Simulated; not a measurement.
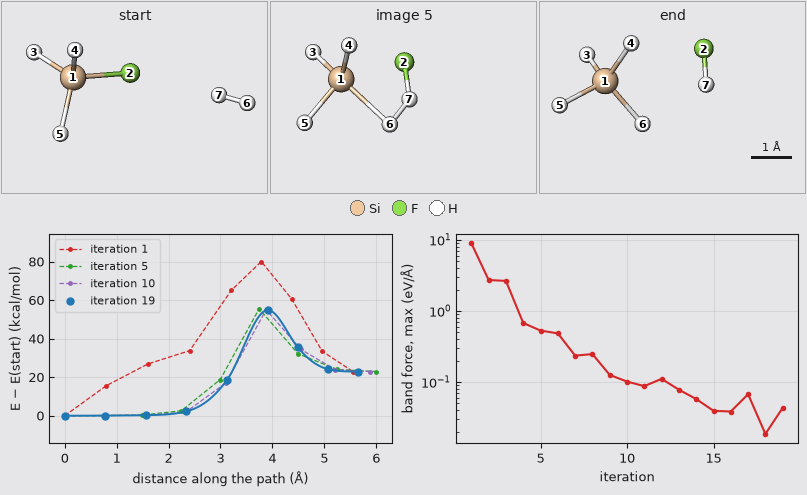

A nudged-elastic-band calculation for SiH5F, made up of SiH$_{3}$F and H₂. Images are numbered from 0 (start) to 8 (end). The plot follows the band through its iterations. A ball-and-stick model, seen from a free direction.

Theory: RKS CAM-B3LYP/def2-SVP. Run with 7 movable images; climbing image; force threshold 0.05 eV/Å; iteration limit 60; starting path through a guess of the saddle point.

**Judge this run.**

The result is final at these settings. The band converged in 19 iterations. The largest component of the band force went from 8.9 to 0.043 eV/Å. The climbing image converged on the top of the path. Its vibrational analysis gives one imaginary mode (1198i cm⁻¹), as a transition state must have. The first iteration put the highest image at 80.1 kcal/mol. Forward barrier 54.9 kcal/mol, backward barrier 32.0 kcal/mol, with image 5 at the top; the reaction energy is +22.9 kcal/mol.

Limits of the set-up: the start holds two separate molecules, 2.4 Å apart at their closest, whose relative position is a soft coordinate and is computed without a dispersion correction.

Wall time of the runs: CAM-B3LYP/def2-SVP vibrational analysis, 32 s; CAM-B3LYP/def2-SVP path search (7 atoms), 2 min. They ran on one thread of Arm Neoverse V2. This isn't a like-for-like benchmark. The hosts were shared with other jobs. The program was a development build.
